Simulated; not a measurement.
Input file:

```
crystal:
  periodic: [false, false, false]
  atoms:
    - { symbol: B, position_ang: [0.0, 0.0, 0.0] }
    - { symbol: O, position_ang: [0.0, 0.0, 1.76] }
    - { symbol: H, position_ang: [-0.9095, -0.2814, 2.0971] }
    - { symbol: H, position_ang: [1.0305, 0.0, -0.595] }
    - { symbol: "N", position_ang: [-1.3423, 0.0, -0.775] }
    - { symbol: H, position_ang: [-2.0112, -0.8164, -0.6764] }
    - { symbol: H, position_ang: [-1.5914, 0.8164, -1.4036] }
    - { symbol: "N", position_ang: [-0.2314, 1.7403, 0.5833] }
    - { symbol: H, position_ang: [-1.1621, 2.2275, 0.4417] }
    - { symbol: H, position_ang: [0.5667, 2.2503, 1.0593] }
    - { symbol: H, position_ang: [-0.1476, 1.1103, 1.5507] }
basis:
  gaussian: { orbitals: def2-mTZVP }
hamiltonian:
  xc: b3lyp
  dispersion: d4
relax:
  f_tol: 0.15
  max_steps: 25
  restrain:
    - { distance: [0, 7], at: 2.75, k: 30.0 }
    - { distance: [10, 1], at: 2.21, k: 30.0 }
    - { distance: [0, 1], at: 1.41, k: 30.0 }
    - { distance: [10, 7], at: 1.06, k: 30.0 }
output:
  orbitals: {}
```

Command:

```sh
dft run input.yaml --threads 2 --pin off --max-ram 3072MiB --backend cpu --events-out ev --progress --plain --runs-dir out
```

The fields are those of the run's last geometry, not of the input's.

Not at a stationary point (largest force 0.8 eV/Å).

All numbers below come from RKS B3LYP-D4/def2-mTZVP.

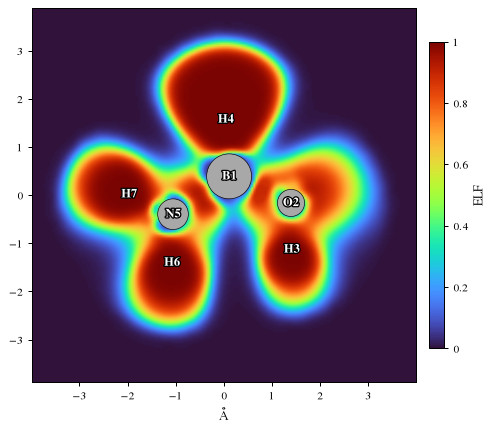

BH$_{4}$NO···NH$_{3}$. ELF on the plane of atoms B1, O2 and H3. Grey discs cover the atomic cores.

Describe what can be read from this map.

- Atoms in the plane: B, O, H and N.
- B–O (1.40 Å): the ELF peaks at about 0.90 between the atoms (a polar covalent bond).
- B–N (1.41 Å): the ELF peaks at about 0.95 between the atoms (a short, strongly polar bond).
- O–H (0.97 Å): the ELF climbs to about 1 towards the hydrogen, as it does in any bond to H; an ordinary covalent bond to hydrogen.
- N–H (1.01 Å): the ELF climbs to about 1 towards the hydrogen; a covalent bond by its length.
- B–H (1.19 Å): the ELF climbs to about 1 towards the hydrogen (a covalent bond by its length).
- The ELF also peaks beside O2, away from the bonds: lone-pair regions.

Run time: a run of the B3LYP-D4/def2-mTZVP relaxation behind this (11 atoms in its input) needed 32 s on 2 threads of Intel Xeon Platinum 8259CL (Skylake/Cascade Lake), with a peak memory of 0.2 GiB. The host was shared with other jobs. The program was a development build.
